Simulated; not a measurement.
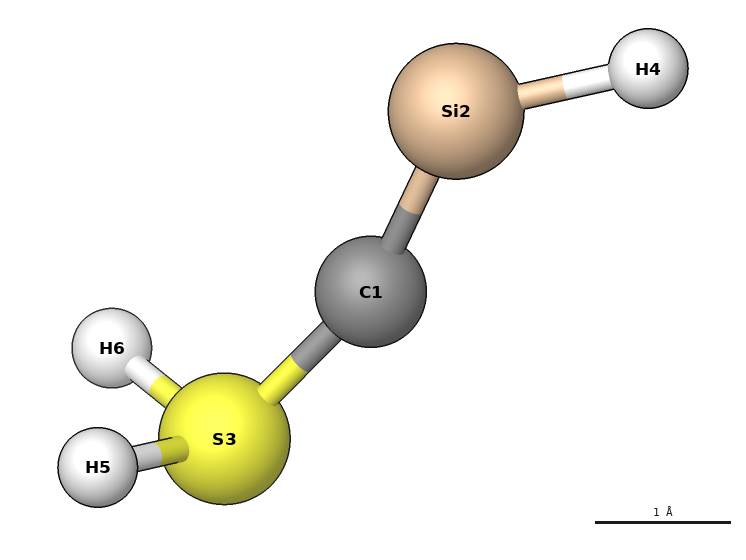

Numbered structure. State: charge +1, singlet. The computed structure is the end point of a PBE0-D4/def2-TZVP optimisation. No frequency run is at hand to confirm it as a minimum.

Give the bond lengths.

```csv
bond,length (Å)
C1–Si2,1.635
C1–S3,1.651
Si2–H4,1.479
S3–H5,1.362
S3–H6,1.362
```

Run time: the PBE0-D4/def2-TZVP run behind this (6 atoms in its input) took 12 s of wall time on 2 threads of Arm Neoverse V2. The host was shared, so the time is rough. The program was a development build.
